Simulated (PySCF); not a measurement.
# Run report: C5H10O, NMR shielding calculation

C5H10O (1-cyclopropylethanol), SMILES C[C@H](O)C1CC1, computed with GIAO PBE0/pcSseg-1 NMR shielding, non-relativistic, gas phase (PySCF 2.14.0).

The geometry comes from this level: GFN2-xTB. Figures and captions count atoms from 1; the log counts them from 0 in places.

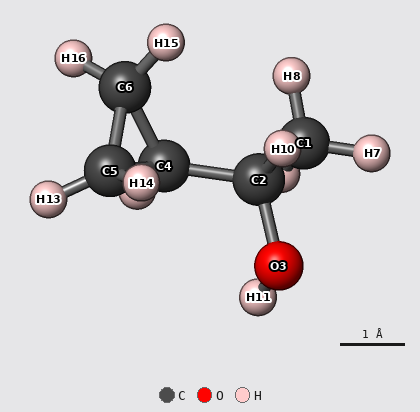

Figure 1. The structure (ball-and-stick view, seen at a tilt; atoms are numbered from 1 in the order of the input).

Input file:
```
{"job": {"kind": "nmr", "xc": "PBE0", "basis": "pcSseg-1", "pop": true}, "charge": 0, "multiplicity": 1}
C      1.950546     0.184986    -0.021079
C      0.653620    -0.619940     0.093323
O      0.721843    -1.813925    -0.661385
C     -0.537141     0.227762    -0.311276
C     -1.918096    -0.171153     0.115040
C     -1.267793     1.034343     0.719436
H      2.798307    -0.430728     0.268538
H      1.906474     1.056394     0.625864
H      2.098770     0.519602    -1.046959
H      0.525007    -0.960490     1.126170
H      0.811510    -1.582959    -1.593027
H     -0.436446     0.664721    -1.299580
H     -2.732204    -0.025195    -0.578534
H     -2.018349    -1.055657     0.724614
H     -0.930518     0.969190     1.742918
H     -1.633128     2.011993     0.443576
```

The first line tells a small driver script what to run in PySCF; the rest is the geometry in Å.

Hardware: 1 CPU thread, shared host.

Launched with:
```bash
OMP_NUM_THREADS=1 python <driver script> task.json out
```

Log:
```
coarse grid: 12720 points
cycle   1  E = -271.2539226324  dE =  7.536e-01  |g| = 6.610e-01  |ddm| = 3.358e+00
cycle   2  E = -271.2019373268  dE =  5.199e-02  |g| = 8.696e-01  |ddm| = 1.237e+00
cycle   3  E = -271.3415783950  dE = -1.396e-01  |g| = 8.172e-02  |ddm| = 7.715e-01
cycle   4  E = -271.3427487946  dE = -1.170e-03  |g| = 3.238e-02  |ddm| = 8.309e-02
cycle   5  E = -271.3429879423  dE = -2.391e-04  |g| = 4.381e-03  |ddm| = 3.112e-02
cycle   6  E = -271.3429913878  dE = -3.446e-06  |g| = 1.662e-03  |ddm| = 5.208e-03
final grid: 120968 points
cycle   7  E = -271.3901113422  dE = -3.759e-05  |g| = 1.067e-02  |ddm| = 3.021e-02
cycle   8  E = -271.3900909979  dE =  2.034e-05  |g| = 1.474e-02  |ddm| = 2.060e-02
cycle   9  E = -271.3901366343  dE = -4.564e-05  |g| = 1.179e-03  |ddm| = 1.211e-02
cycle  10  E = -271.3901369074  dE = -2.731e-07  |g| = 1.722e-04  |ddm| = 9.913e-04
cycle  11  E = -271.3901369131  dE = -5.656e-09  |g| = 4.346e-05  |ddm| = 2.034e-04
cycle  12  E = -271.3901369134  dE = -3.620e-10  |g| = 1.673e-05  |ddm| = 5.056e-05
```

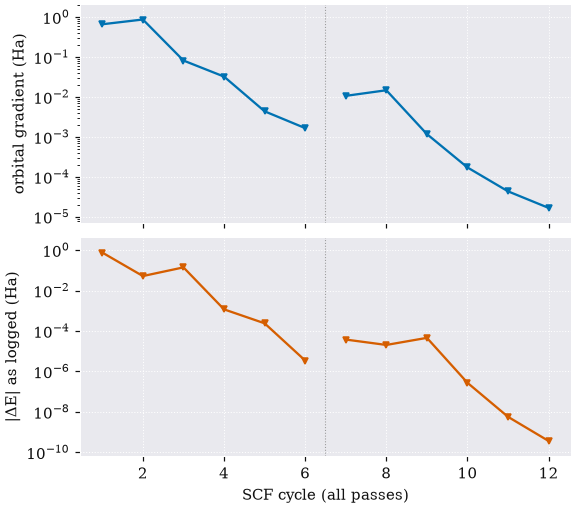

Figure 2. Convergence of the self-consistent field: orbital gradient and size of the energy change against the SCF cycle. The dotted line marks the change from a coarse to the final integration grid. The first 6 cycles use a coarse grid, the final grid takes over at cycle 7, and the field converges after 12 cycles in all.

```
converged SCF energy = -271.3901369134

GIAO shielding tensors (ppm)
atom      isotropic    diamagn.    paramagn.     s11        s22        s33       span
  0 C      159.711     248.179     -88.468    141.862    150.617    186.653     44.791
  1 C      108.522     241.544    -133.022     83.425    104.079    138.063     54.639
  2 O      259.171     389.728    -130.557    234.110    253.122    290.280     56.170
  3 C      163.499     250.096     -86.597    131.171    145.286    214.039     82.867
  4 C      181.042     253.020     -71.978    151.313    176.764    215.049     63.736
  5 C      181.369     252.601     -71.232    154.340    177.536    212.230     57.889
  6 H       30.137      29.084       1.054     26.292     27.251     36.869     10.577
  7 H       30.352      30.556      -0.205     25.531     29.402     36.122     10.592
  8 H       30.751      30.850      -0.099     27.850     29.223     35.182      7.332
  9 H       29.080      31.632      -2.552     26.525     29.003     31.712      5.187
 10 H       31.779      33.330      -1.551     24.601     29.121     41.616     17.015
 11 H       31.369      33.258      -1.889     25.595     29.891     38.622     13.027
 12 H       31.198      30.767       0.431     25.505     26.665     41.424     15.919
 13 H       31.219      31.391      -0.172     25.788     28.095     39.773     13.985
 14 H       31.642      31.777      -0.135     26.215     28.715     39.994     13.779
 15 H       31.221      30.902       0.319     25.742     26.594     41.326     15.585
```

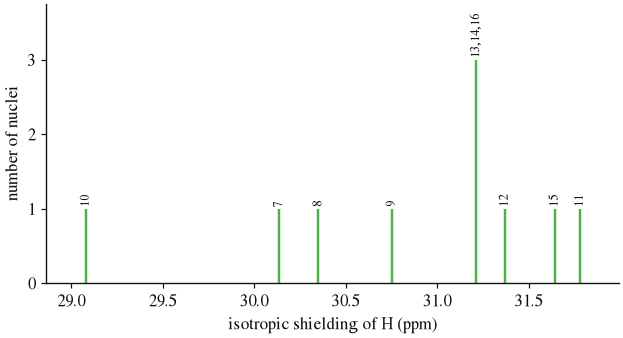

Figure 3. Isotropic shieldings of the hydrogen nuclei in this fixed geometry, labelled by atom number; shielding grows to the right, so chemical shift grows to the left. The least shielded is H10 (29.1 ppm), the most shielded H11 (31.8 ppm).

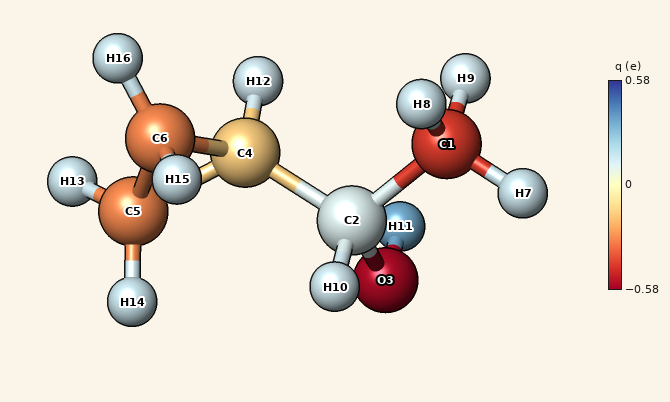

Figure 4. IAO charges, as the colour of each atom (ball-and-stick view, seen at a tilt; atoms are numbered from 1 in the order of the input). By element: C −0.44 to +0.11, O −0.55 and H +0.13 to +0.34 e.

Key numbers:

```csv
quantity,value
outcome,converged
total energy,−271.390137 hartree
HOMO,−7.60 eV
LUMO,1.39 eV
dipole moment,1.64 D
"isotropic shielding, C",108.5 to 181.4 ppm
"isotropic shielding, O",259.2 ppm
"isotropic shielding, H",29.1 to 31.8 ppm
wall time,13 s
peak memory,0.74 GiB
```

Remarks:

Settings chosen away from the usual ones: PBE0/pcSseg-1.

Hardware: one thread of Arm Neoverse V2. The machine was shared with other jobs.
